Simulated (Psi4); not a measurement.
**C$_{2}$H$_{3}$Ge: property calculation**

C$_{2}$H$_{3}$Ge, multiplicity 2, SMILES [C]#[C][GeH3], computed with BP86/def2-TZVP, UKS (Psi4 1.11).

The geometry comes from this level: PBE0-D4/def2-TZVP.

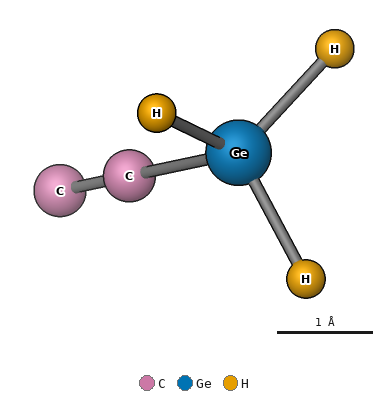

*The structure (ball-and-stick view, seen at a tilt). Sticks mark near contacts.*

Bond lengths as drawn: C–C 1.21 Å, C–Ge 1.90 Å and Ge–H 1.53 Å.

**Input file (calc.in)**
```
memory 1600 MB

molecule mol {
  0 2
  C      1.063000    -1.993700     1.127200
  C      0.554800    -1.039400     0.581600
  Ge    -0.244200     0.461100    -0.277700
  H     -1.482100    -0.028100    -1.035900
  H      0.783700     1.059700    -1.242900
  H     -0.633000     1.476400     0.801400
  symmetry c1
}

set globals {
  basis                def2-TZVP
  reference            uks
  puream               true
  scf_type             pk
  dft_radial_points    150
  dft_spherical_points 974
  maxiter              100
}

E, wfn = energy("bp86", return_wfn=True)
oeprop(wfn, "DIPOLE", "QUADRUPOLE", "MULLIKEN_CHARGES", "LOWDIN_CHARGES", title="BP86")
```

Machine: 1 thread of AMD EPYC (Zen 3), 24 GiB of memory available, shared host.

Launch command:
```bash
psi4 -i calc.in -o calc.out -n 1
```

**Log**
```
Psi4 1.11 release

   => Loading Basis Set <=

    Name: DEF2-TZVP
    Role: ORBITAL
    Keyword: BASIS

         ---------------------------------------------------------
                                   SCF
                              UKS Reference
                        1 Threads,   1525 MiB Core
         ---------------------------------------------------------

  ==> Geometry <==

    Molecular point group: c1
    Full point group: C1

    Geometry (in Angstrom), charge = 0, multiplicity = 2:

       Center              X                  Y                   Z               Mass
    ------------   -----------------  -----------------  -----------------  -----------------
         C            1.062799591734    -1.995834637550     1.142171290941    12.000000000000
         C            0.554599591734    -1.041534637550     0.596571290941    12.000000000000
         GE          -0.244400408266     0.458965362450    -0.262728709059    73.921177761000
         H           -1.482300408266    -0.030234637550    -1.020928709059     1.007825032230
         H            0.783499591734     1.057565362450    -1.227928709059     1.007825032230
         H           -0.633200408266     1.474265362450     0.816371290941     1.007825032230

  Running in c1 symmetry.

  Rotational constants: A =      2.62999  B =      0.13000  C =      0.13000 [cm^-1]
  Rotational constants: A =  78845.07682  B =   3897.40636  C =   3897.40074 [MHz]
  Nuclear repulsion =  141.342199821380973

  Charge       = 0
  Multiplicity = 2
  Electrons    = 47
  Nalpha       = 24
  Nbeta        = 23

  ==> Algorithm <==

  SCF Algorithm Type is PK.
  DIIS enabled.
  MOM disabled.
  Fractional occupation disabled.
  Guess Type is SAD.
  Energy threshold   = 1.00e-06
  Density threshold  = 1.00e-06
  Integral threshold = 1.00e-12

  ==> Primary Basis <==

  Basis Set: DEF2-TZVP
    Blend: DEF2-TZVP
    Number of shells: 50
    Number of basis functions: 128
    Number of Cartesian functions: 145
    Spherical Harmonics?: true
    Max angular momentum: 3

  ==> DFT Potential <==

   => LibXC <=

    Version 7.1.2

   => Composite Functional: BP86 <=

    BP86 GGA Exchange-Correlation Functional

    Deriv               =              1
    GGA                 =           TRUE
    Meta                =          FALSE

    Exchange Hybrid     =          FALSE
    MP2 Hybrid          =          FALSE

   => Exchange Functionals <=

    1.0000     XC_GGA_X_B88

   => Correlation Functionals <=

    1.0000     XC_GGA_C_P86

   => LibXC Density Thresholds  <==

    XC_GGA_C_P86:  1.00E-15
    XC_GGA_X_B88:  1.00E-15

   => Molecular Quadrature <=

    Radial Scheme          =       TREUTLER
    Pruning Scheme         =           NONE
    Nuclear Scheme         =       TREUTLER

    Blocking Scheme        =         OCTREE
    BS radius alpha        =              1
    Pruning alpha          =              1
    Radial Points          =            150
    Spherical Points       =            974
    Total Points           =         829857
    Total Blocks           =           5620
    Max Points             =            256
    Max Functions          =            125
    Weights Tolerance      =       1.00E-15

  ==> Integral Setup <==

  Using in-core PK algorithm.
   Calculation information:
      Number of atoms:                   6
      Number of AO shells:              50
      Number of primitives:             96
      Number of atomic orbitals:       145
      Number of basis functions:       128

      Integral cutoff                 1.00e-12
      Number of threads:                 1

  Performing in-core PK
  Using 68169792 doubles for integral storage.
  We computed 738745 shell quartets total.
  Whereas there are 813450 unique shell quartets.

  ==> DiskJK: Disk-Based J/K Matrices <==

    J tasked:                  Yes
    K tasked:                   No
    wK tasked:                  No
    Memory [MiB]:             1029
    Schwarz Cutoff:          1E-12

  Cached 4.6% of DFT collocation blocks in 0.110 [GiB].

  Minimum eigenvalue in the overlap matrix is 6.5162321457E-05.
  Reciprocal condition number of the overlap matrix is 1.1395067782E-05.
    Using symmetric orthogonalization.

  ==> Pre-Iterations <==

  SCF Guess: Superposition of Atomic Densities via on-the-fly atomic UHF (no occupation information).

   -------------------------
    Irrep   Nso     Nmo
   -------------------------
     A        128     128
   -------------------------
    Total     128     128
   -------------------------

  ==> Iterations <==

                        Total Energy        Delta E     RMS |[F,P]|

   @UKS iter SAD: -2151.87902819714236   -2.15188e+03   0.00000e+00
   @UKS iter   1: -2153.13694902690349   -1.25792e+00   2.57227e-02 ADIIS/DIIS
   @UKS iter   2: -2123.83199227364321    2.93050e+01   1.04199e-01 ADIIS
   @UKS iter   3: -2153.33173343859244   -2.94997e+01   2.60429e-02 ADIIS/DIIS
   @UKS iter   4: -2154.97597729562767   -1.64424e+00   4.37584e-03 ADIIS/DIIS
   @UKS iter   5: -2154.70804854773405    2.67929e-01   6.30400e-03 ADIIS/DIIS
   @UKS iter   6: -2155.08893714753867   -3.80889e-01   1.49627e-03 ADIIS/DIIS
   @UKS iter   7: -2155.11047155483129   -2.15344e-02   5.68689e-04 ADIIS/DIIS
   @UKS iter   8: -2155.11356851214578   -3.09696e-03   1.55905e-04 ADIIS/DIIS
   @UKS iter   9: -2155.11375073185218   -1.82220e-04   5.02785e-05 DIIS
   @UKS iter  10: -2155.11377607533814   -2.53435e-05   9.96086e-06 DIIS
   @UKS iter  11: -2155.11377792318899   -1.84785e-06   4.99538e-06 DIIS
   @UKS iter  12: -2155.11377867846977   -7.55281e-07   2.90407e-06 DIIS
   @UKS iter  13: -2155.11377933821814   -6.59748e-07   1.89135e-06 DIIS
   @UKS iter  14: -2155.11377971838147   -3.80163e-07   7.15356e-07 DIIS
  Energy and wave function converged.

  ==> Post-Iterations <==

   Electrons on quadrature grid:
      Nalpha   =   23.9999999949 ; deviation = -5.149e-09
      Nbeta    =   22.9999999949 ; deviation = -5.060e-09
      Ntotal   =   46.9999999898 ; deviation = -1.021e-08

   @Spin Contamination Metric:   1.789090411E-02
   @S^2 Expected:                7.500000000E-01
   @S^2 Observed:                7.678909041E-01
   @S   Expected:                5.000000000E-01
   @S   Observed:                5.000000000E-01

    Orbital Energies [Eh]
    ---------------------

    Alpha Occupied:

       1A   -397.203748     2A    -49.208998     3A    -43.821549
       4A    -43.820861     5A    -43.820860     6A     -9.959341
       7A     -9.916055     8A     -5.994599     9A     -4.211867
      10A     -4.209496    11A     -4.209496    12A     -1.120232
      13A     -1.118151    14A     -1.118151    15A     -1.115707
      16A     -1.115707    17A     -0.698498    18A     -0.549171
      19A     -0.395248    20A     -0.335328    21A     -0.335313
      22A     -0.331486    23A     -0.273828    24A     -0.273823

    Alpha Virtual:

      25A     -0.040578    26A     -0.040576    27A     -0.005907
      28A      0.006989    29A      0.048453    30A      0.048460
      31A      0.128766    32A      0.159350    33A      0.159356
      34A      0.174203    35A      0.175649    36A      0.175650
      37A      0.185564    38A      0.251756    39A      0.260609
      40A      0.260620    41A      0.320590    42A      0.335869
      43A      0.335896    44A      0.393603    45A      0.393698
      46A      0.426147    47A      0.426186    48A      0.430621
      49A      0.542209    50A      0.572822    51A      0.588069
      52A      0.588108    53A      0.734340    54A      0.734452
      55A      0.734604    56A      0.830114    57A      0.857668
      58A      0.857750    59A      0.870355    60A      0.875782
      61A      0.875809    62A      0.925557    63A      0.925574
      64A      1.027970    65A      1.048047    66A      1.048230
      67A      1.079263    68A      1.125823    69A      1.155828
      70A      1.155947    71A      1.308986    72A      1.353495
      73A      1.353497    74A      1.488779    75A      1.555073
      76A      1.555100    77A      1.616393    78A      1.616411
      79A      1.712864    80A      1.712898    81A      1.756399
      82A      1.774387    83A      1.841794    84A      1.841887
      85A      1.910753    86A      1.927380    87A      2.134115
      88A      2.203712    89A      2.203734    90A      2.383969
      91A      2.432179    92A      2.438057    93A      2.448240
      94A      2.448270    95A      2.512119    96A      2.512160
      97A      2.567972    98A      2.617314    99A      2.617357
     100A      2.725115   101A      2.725137   102A      2.761817
     103A      2.840458   104A      2.855306   105A      2.861895
     106A      2.861994   107A      2.886931   108A      2.886995
     109A      2.949626   110A      3.024098   111A      3.024176
     112A      3.103672   113A      3.103728   114A      3.509608
     115A      3.524137   116A      3.524319   117A      3.527253
     118A      3.527475   119A      4.196002   120A      4.196018
     121A      4.469650   122A      4.469679   123A      4.515615
     124A      4.546746   125A      4.730065   126A      6.123727
     127A     21.769961   128A     22.354634

    Beta Occupied:

       1A   -397.203679     2A    -49.208997     3A    -43.821463
       4A    -43.820849     5A    -43.820849     6A     -9.942014
       7A     -9.915396     8A     -5.994545     9A     -4.211683
      10A     -4.209485    11A     -4.209485    12A     -1.119873
      13A     -1.118030    14A     -1.118030    15A     -1.115617
      16A     -1.115617    17A     -0.682896    18A     -0.545058
      19A     -0.378350    20A     -0.335029    21A     -0.335018
      22A     -0.262236    23A     -0.262232

    Beta Virtual:

      24A     -0.224471    25A     -0.024263    26A     -0.024258
      27A     -0.005611    28A      0.008274    29A      0.053347
      30A      0.053352    31A      0.142821    32A      0.159804
      33A      0.159809    34A      0.178851    35A      0.178853
      36A      0.183450    37A      0.207158    38A      0.264711
      39A      0.271500    40A      0.271512    41A      0.325328
      42A      0.339570    43A      0.339598    44A      0.394266
      45A      0.394370    46A      0.425910    47A      0.425946
      48A      0.431921    49A      0.548017    50A      0.587121
      51A      0.597464    52A      0.597526    53A      0.748974
      54A      0.749040    55A      0.764760    56A      0.830164
      57A      0.871251    58A      0.871325    59A      0.881673
      60A      0.881699    61A      0.890337    62A      0.932741
      63A      0.932781    64A      1.059062    65A      1.059261
      66A      1.079872    67A      1.088597    68A      1.153400
      69A      1.172749    70A      1.172875    71A      1.311781
      72A      1.368242    73A      1.368246    74A      1.504013
      75A      1.555873    76A      1.555902    77A      1.626342
      78A      1.626359    79A      1.713498    80A      1.713530
      81A      1.757732    82A      1.815901    83A      1.842958
      84A      1.843050    85A      1.910650    86A      1.953161
      87A      2.143593    88A      2.205357    89A      2.205386
      90A      2.387656    91A      2.438385    92A      2.446378
      93A      2.459512    94A      2.459567    95A      2.516802
      96A      2.516869    97A      2.575716    98A      2.630087
      99A      2.630130   100A      2.734571   101A      2.734587
     102A      2.783494   103A      2.850901   104A      2.864172
     105A      2.903845   106A      2.904046   107A      2.929795
     108A      2.929966   109A      3.015286   110A      3.034810
     111A      3.034895   112A      3.118647   113A      3.118707
     114A      3.549230   115A      3.549233   116A      3.579303
     117A      3.592153   118A      3.592192   119A      4.196481
     120A      4.196495   121A      4.500183   122A      4.500211
     123A      4.554648   124A      4.586682   125A      4.743982
     126A      6.126391   127A     21.794884   128A     22.360805

    Final Occupation by Irrep:
              A
    DOCC [    23 ]
    SOCC [     1 ]
    NA   [    24 ]
    NB   [    23 ]

  @UKS Final Energy: -2155.11377971838147

   => Energetics <=

    Nuclear Repulsion Energy =            141.3421998213809729
    One-Electron Energy =               -3278.9224723138549962
    Two-Electron Energy =                1073.5944390347019635
    DFT Exchange-Correlation Energy =     -91.1279462606095336
    Empirical Dispersion Energy =           0.0000000000000000
    VV10 Nonlocal Energy =                  0.0000000000000000
    Total Energy =                      -2155.1137797183814655

  UHF NO Occupations:
  HONO-2 :   22  A 1.9957332
  HONO-1 :   23  A 1.9957275
  HONO-0 :   24  A 1.0000000
  LUNO+0 :   25  A 0.0042725
  LUNO+1 :   26  A 0.0042668
  LUNO+2 :   27  A 0.0003361
  LUNO+3 :   28  A 0.0000824

Computation Completed

Properties will be evaluated at   0.000000,   0.000000,   0.000000 [a0]

Properties computed using the SCF density matrix

 Multipole Moments:

 ------------------------------------------------------------------------------------
     Multipole            Electronic (a.u.)      Nuclear  (a.u.)        Total (a.u.)
 ------------------------------------------------------------------------------------

 L = 1.  Multiply by 2.5417464519 to convert [e a0] to [Debye]
 Dipole X            :         -1.2553283            1.0423367           -0.2129916
 Dipole Y            :          2.3569377           -1.9572422            0.3996955
 Dipole Z            :         -1.3482512            1.1199475           -0.2283037
 Magnitude           :                                                    0.5071927

 ------------------------------------------------------------------------------------

	total time  =         77 seconds =       1.28 minutes

Properties will be evaluated at   0.000000,   0.000000,   0.000000 [a0]

Properties computed using the BP86 density matrix

 Multipole Moments:

 ------------------------------------------------------------------------------------
     Multipole            Electronic (a.u.)      Nuclear  (a.u.)        Total (a.u.)
 ------------------------------------------------------------------------------------

 L = 1.  Multiply by 2.5417464519 to convert [e a0] to [Debye]
 Dipole X            :         -1.2553283            1.0423367           -0.2129916
 Dipole Y            :          2.3569377           -1.9572422            0.3996955
 Dipole Z            :         -1.3482512            1.1199475           -0.2283037
 Magnitude           :                                                    0.5071927

 L = 2.  Multiply by 1.3450342976 to convert [e a0^2] to [Debye ang]
 Quadrupole XX       :        -72.0592488           49.0885030          -22.9707458
 Quadrupole XY       :         70.6355010          -70.8585340           -0.2230330
 Quadrupole XZ       :        -40.4300723           40.5587657            0.1286934
 Quadrupole YY       :       -167.0922187          144.4227655          -22.6694532
 Quadrupole YZ       :         75.9233013          -76.1653696           -0.2420682
 Quadrupole ZZ       :        -77.9014162           54.9519948          -22.9494214
 Traceless XX        :         33.6250458          -33.7325848           -0.1075390
 Traceless YY        :        -61.4079242           61.6016778            0.1937536
 Traceless ZZ        :         27.7828784          -27.8690930           -0.0862146

 ------------------------------------------------------------------------------------
  Mulliken Charges: (a.u.)
   Center  Symbol    Alpha    Beta     Spin     Total
       1     C     3.62685  2.52392  1.10293 -0.15077
       2     C     2.94908  3.08208 -0.13301 -0.03116
       3    GE    15.95741 15.92213  0.03528  0.12046
       4     H     0.48888  0.49063 -0.00175  0.02049
       5     H     0.48887  0.49064 -0.00177  0.02049
       6     H     0.48891  0.49060 -0.00169  0.02049

   Total alpha = 24.00000, Total beta = 23.00000, Total charge =  0.00000

  Lowdin Charges: (a.u.)
   Center  Symbol    Alpha    Beta     Spin     Total
       1     C     3.46949  2.50261  0.96688  0.02789
       2     C     3.17052  3.14889  0.02163 -0.31941
       3    GE    15.80415 15.79039  0.01375  0.40546
       4     H     0.51861  0.51937 -0.00076 -0.03798
       5     H     0.51860  0.51938 -0.00078 -0.03798
       6     H     0.51863  0.51936 -0.00073 -0.03798

  Total alpha = 24.00000, Total beta = 23.00000, Total charge =  0.00000

    Psi4 run time: 0:01:17.25
```

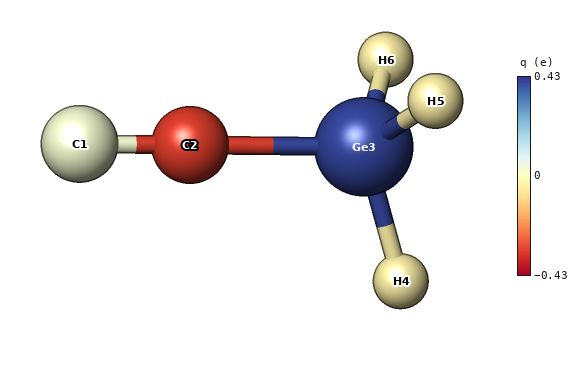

*Löwdin charges, as the colour of each atom (ball-and-stick view, seen at a tilt; atoms are numbered from 1 in the order of the input).*

By element: C −0.32 to +0.03, Ge +0.41 and H −0.04 e.

**Key numbers**

| quantity | value |
| --- | --- |
| outcome | converged |
| total energy | −2155.113780 hartree |
| basis functions | 128 |
| ⟨S²⟩ | 0.768 |
| dipole moment | 1.29 D |
| wall time | 79 s |
| peak memory | 0.94 GiB |
